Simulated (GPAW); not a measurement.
# Work function of 1T-ZrSSe monolayer at several levels

Wanted: work functions and dipole of 1T-ZrSSe monolayer, with the cost of each level. Where a layer proves gapped, the work function hangs on where the smearing puts the Fermi level, and the band edges take its place.

Method: GPAW, PAW setups; layer in a repeated cell with vacuum, relaxation of atoms and in-plane cell, in the first sound run; inputs show where later runs differ, in GPAW 26.7.0.

## 1. Starting point

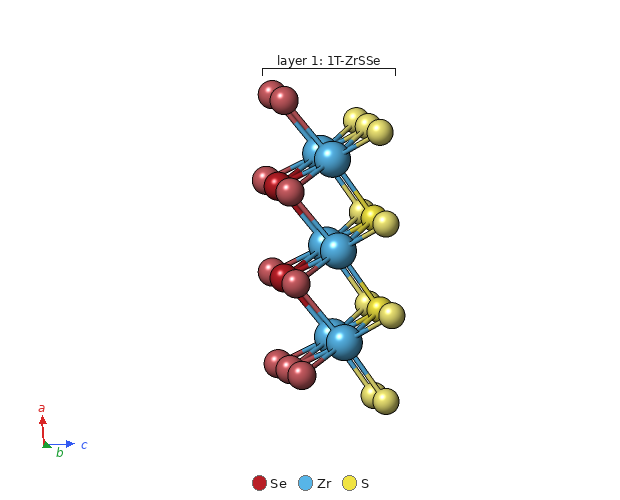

The starting structure, seen from the side, with the c axis across the page (selenium red, zirconium blue, sulfur yellow). 2×1×1 cells are drawn. Some periodic images of atoms are drawn too.

The cell holds 3 atoms: 1 Se, 1 Zr and 1 S. Cell: a = 3.740 Å, b = 3.740 Å, c = 19.302 Å, α = 90.0°, β = 90.0°, γ = 120.0°. Vacuum lies along c.

## 2. Relaxing the atoms

The atoms are relaxed first, since the surface dipole, and with it the work function, follows the positions of the outer layers.

Input file run.py:

```python
import json
import numpy as np
from ase import Atoms
from ase.filters import FrechetCellFilter
from ase.optimize import BFGS
from gpaw import GPAW, PW

slab = Atoms(
    ['Se', 'Zr', 'S'],
    positions=[
        [1.87000, 1.07965, 8.00000],
        [0.00000, 0.00000, 9.77468],
        [-0.00000, 2.15929, 11.30226]],
    cell=[[3.74, 0.0, 0.0], [-1.87, 3.23894, 0.0], [0.0, 0.0, 19.3023]],
    pbc=[True, True, True])

slab.calc = GPAW(mode=PW(600), xc='PBE', kpts={'size': (9, 9, 1), 'gamma': True},
                 occupations={'name': 'fermi-dirac', 'width': 0.05}, nbands='160%',
                 convergence={'density': 1e-05}, maxiter=200,
                 symmetry={'tolerance': 1e-3}, txt='slab.txt')
result = {}
# The in-plane cell is free; stress needs a cell that repeats along all three vectors
path = []
opt = BFGS(FrechetCellFilter(slab, mask=[1, 1, 0, 0, 0, 1]), maxstep=0.2)
opt.attach(lambda: path.append((slab.get_potential_energy(), slab.positions.tolist(), slab.get_forces().tolist())))
result['relaxed'] = bool(opt.run(fmax=0.02, steps=45))
result['path'] = path
result['cell'] = slab.cell.tolist()
print('in-plane lattice', slab.cell.cellpar().round(4)[[0, 1, 5]])
energy = slab.get_potential_energy()
fermi = slab.calc.get_fermi_level()
v = slab.calc.get_electrostatic_potential().mean((0, 1)) - fermi
n = slab.calc.get_pseudo_density().mean((0, 1))
L = slab.cell[2, 2]
z = np.arange(len(v)) * L / len(v)
low, high = slab.positions[:, 2].min(), slab.positions[:, 2].max()
below, above = np.interp([low - 5.8, high + 5.8], z, v)
slopes = [np.interp(x, z, np.gradient(v, z)) for x in (low - 5.8, high + 5.8)]
eps = np.array([[slab.calc.get_eigenvalues(k, s) for k in range(len(slab.calc.get_ibz_k_points()))]
                for s in range(slab.calc.get_number_of_spins())]) - fermi
top, bottom = eps[eps < 0].max(), eps[eps > 0].min()
dipole = slab.get_dipole_moment()[2]
print(f'energy {energy:.4f} eV, Fermi level {fermi:.4f} eV, dipole {dipole:.5f} e A')
print(f'potential 5.8 A off the faces, from the Fermi level: lower {below:.4f} eV, upper {above:.4f} eV')
print(f'slope of the potential there: lower {slopes[0]:.5f}, upper {slopes[1]:.5f} eV/A')
print(f'nearest levels on the mesh: {top:.4f} and {bottom:.4f} eV')
print('magnetic moment', round(slab.get_magnetic_moment(), 3))
result.update(energy=energy, fermi=fermi, dipole=dipole, below=below, above=above, slopes=slopes, edges=[top, bottom],
              z=z.tolist(), v=v.tolist(), n=n.tolist(), positions=slab.positions.tolist(),
              forces=slab.get_forces(apply_constraint=False).tolist(), moments=slab.get_magnetic_moments().tolist())
json.dump(result, open('result.json', 'w'))
```

On the command line:

```bash
> OMP_NUM_THREADS=1 OPENBLAS_NUM_THREADS=1 python run.py
```

Log:

```text
Step          Energy          fmax
BFGS:    0      -19.212322        1.341048
BFGS:    1      -19.270822        1.126309
BFGS:    2      -19.383940        0.382368
BFGS:    3      -19.388620        0.231582
BFGS:    4      -19.391831        0.165404
BFGS:    5      -19.400975        0.162229
BFGS:    6      -19.403206        0.086214
BFGS:    7      -19.403637        0.033752
BFGS:    8      -19.403659        0.020513
BFGS:    9      -19.403671        0.007228
in-plane lattice [  3.7367   3.7367 120.    ]
energy -19.4037 eV, Fermi level -2.0067 eV, dipole 0.00418 e A
potential 5.8 A off the faces, from the Fermi level: lower 5.5273 eV, upper 5.5124 eV
slope of the potential there: lower 0.00318, upper 0.00320 eV/A
nearest levels on the mesh: -0.3470 and 0.4049 eV
magnetic moment 0.0
```

The job ended after 6.2 min (1 thread of Arm Neoverse V1, shared host; peak memory 0.37 GiB).

Numbers from this step:

| Property | Result |
| --- | --- |
| dipole along the normal | 0.004183 e·Å |
| levels nearest the Fermi level on the mesh | -0.3470, 0.4049 eV from the Fermi level |

Table of electrostatic potential energy of an electron (without an applied field's), less the Fermi level, planar mean by z:

```csv
z (Å),"electrostatic potential energy of an electron (without an applied field's), less the Fermi level, planar mean (eV)"
0,5.52
1,5.52
2,5.53
3,5.53
4,5.53
5,5.53
6,5.47
7,4.15
8,-13.1
9,-4.95
10,-14.6
11,-12.1
12,2.74
13,5.38
14,5.50
15,5.51
16,5.51
17,5.51
18,5.52
19,5.52
```

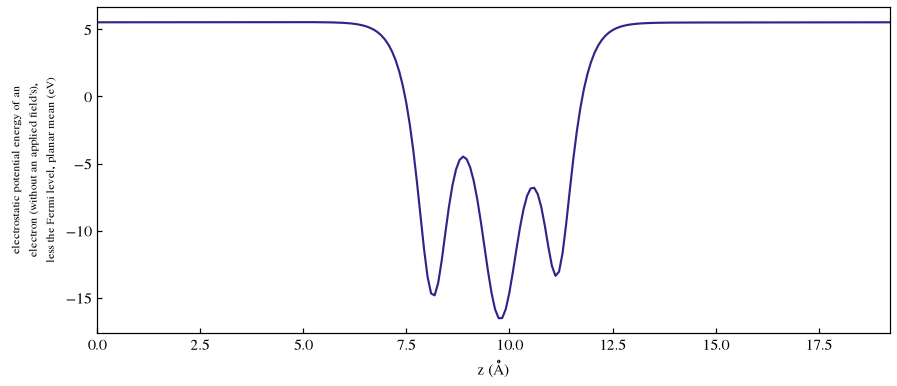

Electrostatic potential energy of an electron (without an applied field's), less the Fermi level, planar mean, plotted against z.

Table of pseudo valence density, planar mean by z:

```csv
z (Å),"pseudo valence density, planar mean (e/Å³)"
4,8.1e-6
5,1.6e-4
6,0.00341
7,0.0711
8,0.228
9,0.346
10,0.768
11,0.357
12,0.140
13,0.00664
14,2.8e-4
15,1.2e-5
```

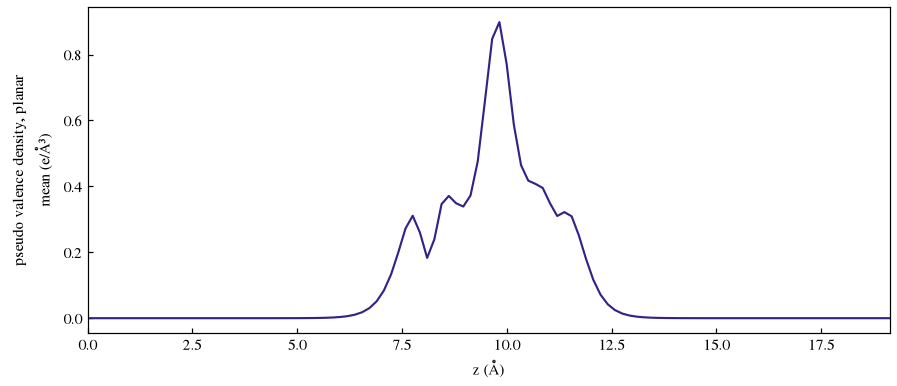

Pseudo valence density, planar mean against z.

The relaxation lowered the energy of the cell by 0.192 eV (energies extrapolated to zero smearing; the optimiser's log prints free energies). The largest force left on a free atom is 0.0072 eV/Å.

## 3. The slab's potential

With the geometry fixed, the planar mean of the potential gives the vacuum level on each side.

This step: GPAW, PAW setups; slab in vacuum (GPAW 26.7.0).

The cell differs from the one that the last finished run ended in (c 19.302 → 19.025 Å).

run.py, as its differences from that of step 2:

```diff
@@ -3,4 +3,2 @@
 from ase import Atoms
-from ase.filters import FrechetCellFilter
-from ase.optimize import BFGS
 from gpaw import GPAW, PW
@@ -10,21 +8,14 @@
     positions=[
-        [1.87000, 1.07965, 8.00000],
-        [0.00000, 0.00000, 9.77468],
-        [-0.00000, 2.15929, 11.30226]],
-    cell=[[3.74, 0.0, 0.0], [-1.87, 3.23894, 0.0], [0.0, 0.0, 19.3023]],
-    pbc=[True, True, True])
+        [1.86835, 1.07870, 8.00000],
+        [-0.00000, -0.00000, 9.63753],
+        [0.00000, 2.15739, 11.02499]],
+    cell=[[3.73671, 0.0, 0.0], [-1.86835, 3.23609, 0.0], [0.0, 0.0, 19.025]],
+    pbc=[True, True, False])
 
-slab.calc = GPAW(mode=PW(600), xc='PBE', kpts={'size': (9, 9, 1), 'gamma': True},
+slab.calc = GPAW(mode=PW(400), xc='PBE', kpts={'size': (9, 9, 1), 'gamma': True},
                  occupations={'name': 'fermi-dirac', 'width': 0.05}, nbands='160%',
                  convergence={'density': 1e-05}, maxiter=200,
+                 poissonsolver={'dipolelayer': 'xy'},
                  symmetry={'tolerance': 1e-3}, txt='slab.txt')
 result = {}
-# The in-plane cell is free; stress needs a cell that repeats along all three vectors
-path = []
-opt = BFGS(FrechetCellFilter(slab, mask=[1, 1, 0, 0, 0, 1]), maxstep=0.2)
-opt.attach(lambda: path.append((slab.get_potential_energy(), slab.positions.tolist(), slab.get_forces().tolist())))
-result['relaxed'] = bool(opt.run(fmax=0.02, steps=45))
-result['path'] = path
-result['cell'] = slab.cell.tolist()
-print('in-plane lattice', slab.cell.cellpar().round(4)[[0, 1, 5]])
 energy = slab.get_potential_energy()
```

Log:

```text
energy -19.3168 eV, Fermi level -1.9567 eV, dipole 0.00313 e A
potential 5.8 A off the faces, from the Fermi level: lower 5.5440 eV, upper 5.4982 eV
slope of the potential there: lower -0.00003, upper 0.00002 eV/A
nearest levels on the mesh: -0.3465 and 0.4045 eV
magnetic moment 0.0
```

It took 24 s on 1 thread; peak memory 0.19 GiB.

This step gave:

* dipole along the normal: 0.003129 e·Å
* levels nearest the Fermi level on the mesh: -0.3465, 0.4045 eV from the Fermi level
* upper work function: 5.498 eV
* lower work function: 5.544 eV
* upper ionisation energy: 5.845 eV

Electrostatic potential energy of an electron (without an applied field's), less the Fermi level, planar mean against z:

```csv
z (Å),"electrostatic potential energy of an electron (without an applied field's), less the Fermi level, planar mean (eV)"
0,5.52
2,5.54
4,5.54
6,5.44
8,-14.7
10,-12.0
12,3.69
14,5.49
16,5.50
18,5.50
```

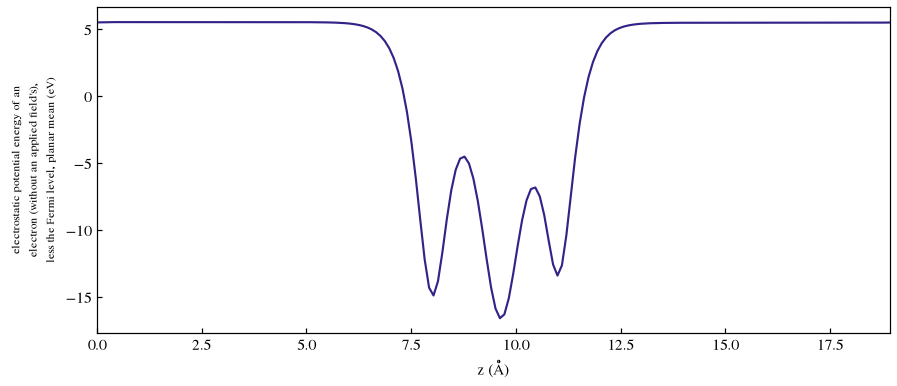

Electrostatic potential energy of an electron (without an applied field's), less the Fermi level, planar mean against z.

Pseudo valence density, planar mean against z:

```csv
z (Å),"pseudo valence density, planar mean (e/Å³)"
4,1.1e-5
6,0.00538
8,0.196
10,0.628
12,0.0973
14,1.8e-4
16,0
```

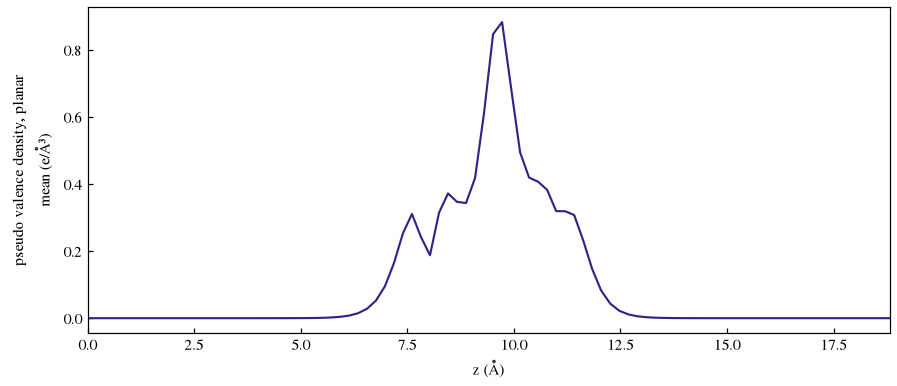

Pseudo valence density, planar mean, plotted against z.

The layer is gapped, so the Fermi level lies somewhere inside the gap, set by smearing and numerics, and these work functions are no property of the material; the band edges below the vacuum level are. The potential is flat to 2.9e-5 eV/Å where it is read, so the vacuum is wide enough.

## 4. Self-consistent run: xc = "RPBE"

The same geometry under RPBE, to see how far the functional moves the levels against the vacuum.

run.py, as its differences from that of step 3:

```diff
@@ -14,3 +14,3 @@
 
-slab.calc = GPAW(mode=PW(400), xc='PBE', kpts={'size': (9, 9, 1), 'gamma': True},
+slab.calc = GPAW(mode=PW(400), xc='RPBE', kpts={'size': (9, 9, 1), 'gamma': True},
                  occupations={'name': 'fermi-dirac', 'width': 0.05}, nbands='160%',
```

Log:

```text
energy -18.3704 eV, Fermi level -1.8644 eV, dipole 0.00280 e A
potential 5.8 A off the faces, from the Fermi level: lower 5.4519 eV, upper 5.4109 eV
slope of the potential there: lower -0.00003, upper 0.00002 eV/A
nearest levels on the mesh: -0.3686 and 0.4265 eV
magnetic moment 0.0
```

Run time: 24 s. Hardware: 1 thread; peak memory 0.19 GiB.

This step gave:

| Quantity | Value |
| --- | --- |
| dipole along the normal | 0.002804 e·Å |
| levels nearest the Fermi level on the mesh | -0.3686, 0.4265 eV from the Fermi level |
| upper work function | 5.411 eV |
| lower work function | 5.452 eV |
| upper ionisation energy | 5.779 eV |

Table of electrostatic potential energy of an electron (without an applied field's), less the Fermi level, planar mean by z:

```csv
z (Å),"electrostatic potential energy of an electron (without an applied field's), less the Fermi level, planar mean (eV)"
0,5.43
2,5.45
4,5.45
6,5.35
8,-14.8
10,-12.1
12,3.61
14,5.41
16,5.41
18,5.41
```

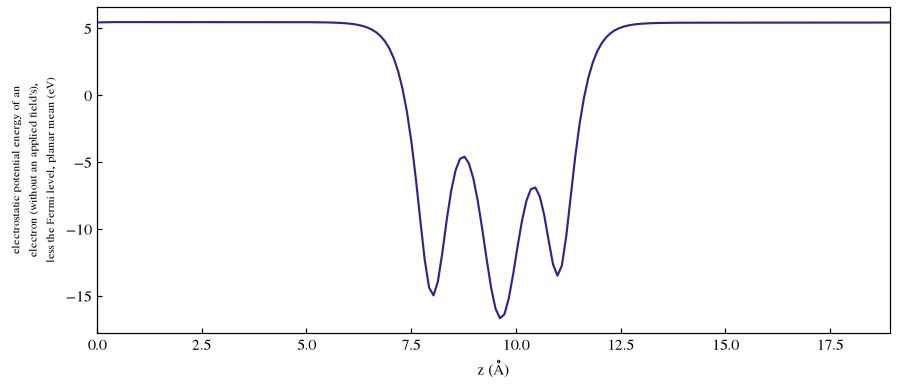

Electrostatic potential energy of an electron (without an applied field's), less the Fermi level, planar mean against z.

Pseudo valence density, planar mean against z:

```csv
z (Å),"pseudo valence density, planar mean (e/Å³)"
4,1.2e-5
6,0.00537
8,0.197
10,0.628
12,0.0974
14,1.9e-4
16,0
```

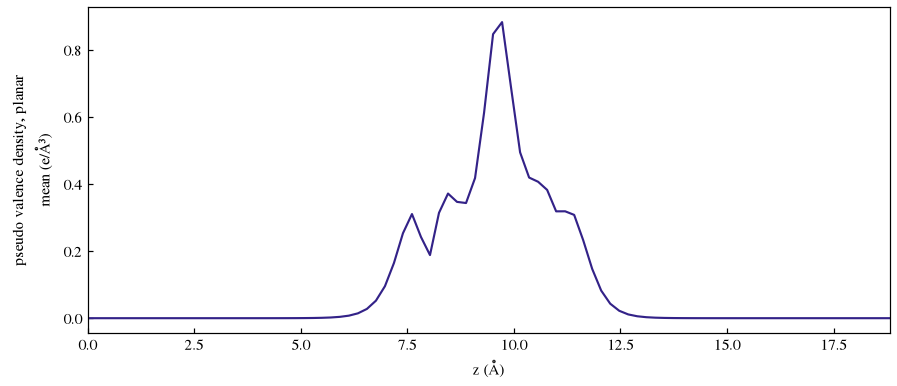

Pseudo valence density, planar mean against z.

Force by atom:

```csv
atom,x (eV/Å),y (eV/Å),z (eV/Å),size
Se1,0.000,0.000,-0.197,0.197
Zr2,0.000,0.000,0.001,0.001
S3,0.000,0.000,0.197,0.197
```

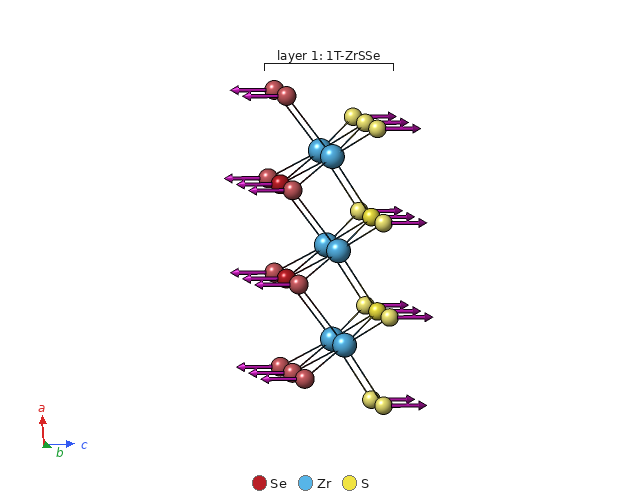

Force as arrows, the longest 0.197 eV/Å. 2×1×1 cells are drawn. Some periodic images of atoms are drawn too.

The highest filled level lies 0.369 eV under the Fermi level, so the ionisation energy from the upper face is 5.411 + 0.369 = 5.779 eV, against 5.845 eV in the base run.

## 5. Self-consistent run: xc = "revPBE"

The same geometry under revPBE, to see how far the functional moves the levels against the vacuum.

run.py, as its differences from that of step 4:

```diff
@@ -14,3 +14,3 @@
 
-slab.calc = GPAW(mode=PW(400), xc='RPBE', kpts={'size': (9, 9, 1), 'gamma': True},
+slab.calc = GPAW(mode=PW(400), xc='revPBE', kpts={'size': (9, 9, 1), 'gamma': True},
                  occupations={'name': 'fermi-dirac', 'width': 0.05}, nbands='160%',
```

Log:

```text
energy -18.4953 eV, Fermi level -1.8719 eV, dipole 0.00289 e A
potential 5.8 A off the faces, from the Fermi level: lower 5.4519 eV, upper 5.4096 eV
slope of the potential there: lower -0.00003, upper 0.00002 eV/A
nearest levels on the mesh: -0.3627 and 0.4206 eV
magnetic moment 0.0
```

The job ended after 23 s (1 thread; peak memory 0.2 GiB).

This step gave:

```yaml
dipole_along_the_normal: 0.002890 e·Å
levels_nearest_the_fermi_level_on_the_mesh: -0.3627, 0.4206 eV from the Fermi level
upper_work_function: 5.410 eV
upper_ionisation_energy: 5.772 eV
```

The highest filled level lies 0.363 eV under the Fermi level, so the ionisation energy from the upper face is 5.410 + 0.363 = 5.772 eV, against 5.845 eV in the base run.

## 6. Self-consistent run: xc = "vdW-DF2"

The same geometry under vdW-DF2, to see how far the functional moves the levels against the vacuum (the van der Waals functionals take revPBE setups).

run.py, as its differences from that of step 5:

```diff
@@ -14,3 +14,3 @@
 
-slab.calc = GPAW(mode=PW(400), xc='revPBE', kpts={'size': (9, 9, 1), 'gamma': True},
+slab.calc = GPAW(mode=PW(400), xc='vdW-DF2', kpts={'size': (9, 9, 1), 'gamma': True},
                  occupations={'name': 'fermi-dirac', 'width': 0.05}, nbands='160%',
```

Log:

```text
energy -191.2169 eV, Fermi level -2.1608 eV, dipole 0.00268 e A
potential 5.8 A off the faces, from the Fermi level: lower 5.8564 eV, upper 5.8173 eV
slope of the potential there: lower -0.00006, upper 0.00004 eV/A
nearest levels on the mesh: -0.3878 and 0.4459 eV
magnetic moment 0.0
```

Wall time 33 s (1 thread); peak memory 0.35 GiB.

Numbers from this step:

| Property | Result |
| --- | --- |
| dipole along the normal | 0.002684 e·Å |
| levels nearest the Fermi level on the mesh | -0.3878, 0.4459 eV from the Fermi level |
| upper work function | 5.817 eV |
| lower work function | 5.856 eV |
| upper ionisation energy | 6.205 eV |

Table of electrostatic potential energy of an electron (without an applied field's), less the Fermi level, planar mean by z:

```csv
z (Å),"electrostatic potential energy of an electron (without an applied field's), less the Fermi level, planar mean (eV)"
0,5.84
2,5.86
4,5.86
6,5.73
8,-14.8
10,-12.2
12,3.88
14,5.81
16,5.82
18,5.82
```

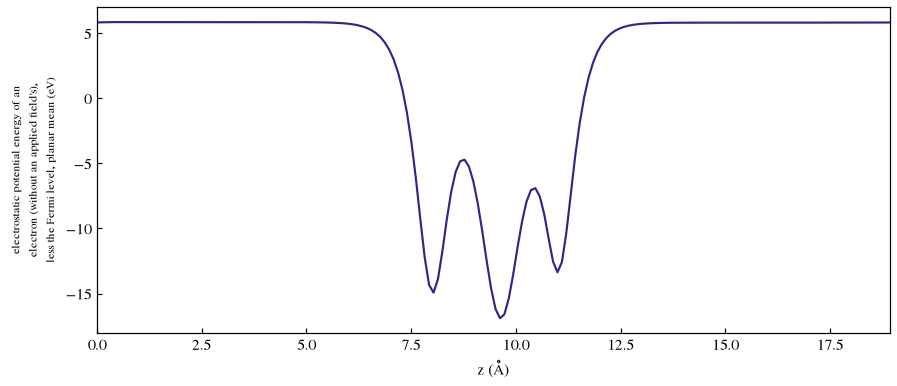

Electrostatic potential energy of an electron (without an applied field's), less the Fermi level, planar mean against z.

The highest filled level lies 0.388 eV under the Fermi level, so the ionisation energy from the upper face is 5.817 + 0.388 = 6.205 eV, against 5.845 eV in the base run.

## 7. OptPBE vdW: xc = "optPBE-vdW"

The same geometry under optPBE-vdW, to see how far the functional moves the levels against the vacuum (the van der Waals functionals take revPBE setups).

run.py, as its differences from that of step 6:

```diff
@@ -14,3 +14,3 @@
 
-slab.calc = GPAW(mode=PW(400), xc='vdW-DF2', kpts={'size': (9, 9, 1), 'gamma': True},
+slab.calc = GPAW(mode=PW(400), xc='optPBE-vdW', kpts={'size': (9, 9, 1), 'gamma': True},
                  occupations={'name': 'fermi-dirac', 'width': 0.05}, nbands='160%',
```

Log:

```text
energy -49.8546 eV, Fermi level -2.0977 eV, dipole 0.00335 e A
potential 5.8 A off the faces, from the Fermi level: lower 5.7396 eV, upper 5.6905 eV
slope of the potential there: lower -0.00003, upper 0.00002 eV/A
nearest levels on the mesh: -0.3688 and 0.4269 eV
magnetic moment 0.0
```

Elapsed: 32 s, on 1 thread; peak memory 0.35 GiB.

Numbers from this step:

```yaml
dipole_along_the_normal: 0.003350 e·Å
levels_nearest_the_fermi_level_on_the_mesh: -0.3688, 0.4269 eV from the Fermi level
upper_work_function: 5.690 eV
lower_work_function: 5.740 eV
upper_ionisation_energy: 6.059 eV
```

The highest filled level lies 0.369 eV under the Fermi level, so the ionisation energy from the upper face is 5.690 + 0.369 = 6.059 eV, against 5.845 eV in the base run.

(Continued in part 2 of 2.)

[Logs are printed without paths, hosts, clocks, repeated set-up lines and the standing remarks that a program may print on its own settings, such as how far it seeks lower states.]

[Hosts, paths, dates, database ids (printed as entryN), source tags and the programs' standing remarks are cut or masked in the printed files.]
